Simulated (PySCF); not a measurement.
**Run report: Ga, atomic calculation**

- system: Ga, configuration 1s2 2s2 2p6 3s2 3p6 3d10 4s1 4p1 4d1, multiplicity 4.
- method: unrestricted HF, aug-cc-pVTZ-DK, spin-free X2C-1e, Gaussian nucleus (PySCF)

## The input
```python
from pyscf import gto, scf, dft, mp, cc
import basis_set_exchange as bse
mol = gto.M(atom="Ga 0 0 0", charge=0, spin=3, symmetry="D2h",
            basis=gto.basis.parse(bse.get_basis("aug-cc-pVTZ-DK", elements=["Ga"], fmt="nwchem")),
            nucmod="G")
mf = scf.UHF(mol).sfx2c1e()
mf.irrep_nelec = {'Ag': (6, 5), 'B1g': (1, 1), 'B2g': (2, 1), 'B3g': (1, 1), 'B1u': (2, 2), 'B2u': (3, 2), 'B3u': (2, 2)}
mf.kernel()
```

The script is an equivalent of what the driver set up; the driver started from orbitals of its own, so the log can be shorter than this script's would be, and it computed the properties (radii, ⟨L²⟩, response) afterwards. It held the occupations shell by shell, which the script's counts by irreducible representation don't always enforce.

Hardware: 1 CPU thread, shared host.

## The program's output (extracts)
```
damping factor = 0
level_shift factor = 0
DIIS = <class 'pyscf.scf.diis.CDIIS'>
diis_start_cycle = 1
diis_space = 10
diis_damp = 0
SCF conv_tol = 1e-09
SCF conv_tol_grad = None
number electrons alpha = 17  beta = 14
cycle= 1 E= -1941.84660666365  delta_E= -0.00217  |g|= 0.0143  |ddm|=  0.1
cycle= 2 E= -1941.84687062039  delta_E= -0.000264  |g|= 0.00537  |ddm|= 0.0407
cycle= 3 E= -1941.8469137417  delta_E= -4.31e-05  |g|= 0.000652  |ddm|= 0.0283
cycle= 4 E= -1941.84691435986  delta_E= -6.18e-07  |g|= 0.000112  |ddm|= 0.00751
cycle= 5 E= -1941.84691436888  delta_E= -9.02e-09  |g|= 3.33e-05  |ddm|= 0.0006
cycle= 6 E= -1941.8469143701  delta_E= -1.22e-09  |g|= 4.03e-06  |ddm|= 0.000409
cycle= 7 E= -1941.84691437015  delta_E= -4.87e-11  |g|= 9.19e-07  |ddm|= 4.64e-05
converged SCF energy = -1941.84691437015  <S^2> = 3.7514359  2S+1 = 4.0007179
```

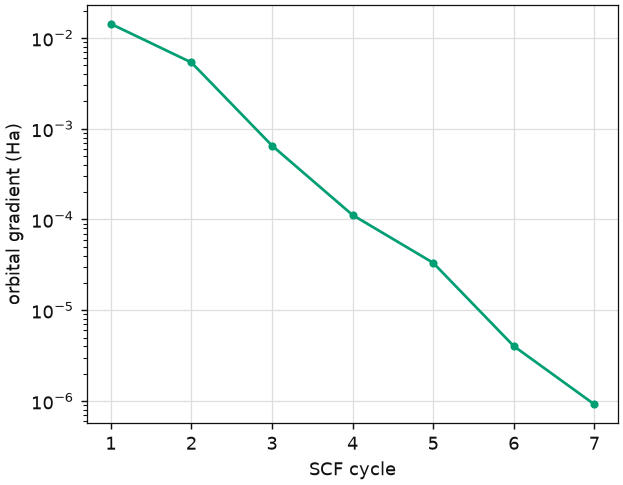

**Figure 1.** Convergence: orbital gradient against the SCF cycle. The residual falls at every step. It goes from 0.014 to 9.2×10⁻⁷ in 7 steps.

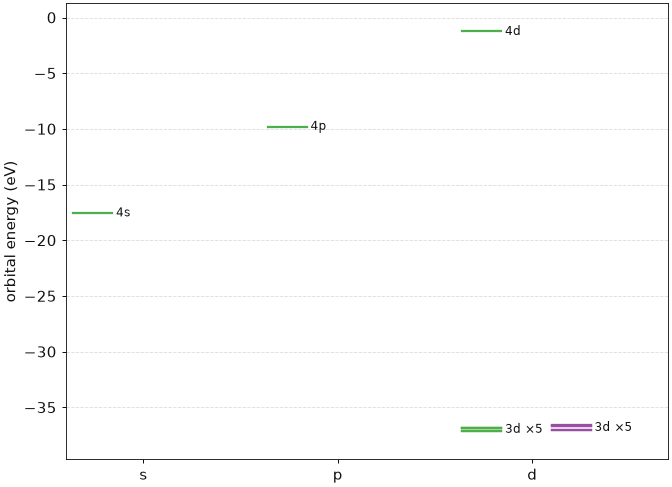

**Figure 2.** Orbital energies of the mean field, from the top down to −37.2 eV, by angular momentum, α spin at the left of each column and β at the right; ×n counts the orbitals under one label. Empty levels that the record names by l alone aren't drawn. The highest filled orbital is 4d α at −1.25 eV, the lowest empty one s β at −4.83 eV.

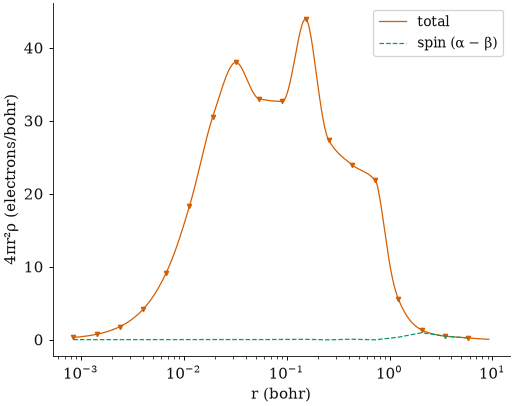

**Figure 3.** Spherically averaged radial density 4πr²ρ of the mean field and its spin part; markers are the stored points, which are sparse, and the line is a monotone interpolation between them. The largest stored value is 44.0 electrons/bohr at r = 0.15 bohr. Root-mean-square radii of the shells: 3s 0.699, 3p 0.737, 3d 0.892, 4s 2.45, 4p 3.07, 4d 6.48 bohr.

## Results in brief

| quantity | value |
| --- | --- |
| outcome | converged |
| total energy | −1941.8469 hartree |
| ⟨S²⟩ | 3.751 |
| ⟨L²⟩ | 8.02 |
| SCF iterations | 7 |
| CPU time | 3.6 s (integrals apart) |

## Remarks

The driver held the occupations shell by shell, and empty p levels lie below the filled 4d. This is not the ground configuration of the species. ⟨L²⟩ departs from that of the intended term, so the determinant mixes terms.
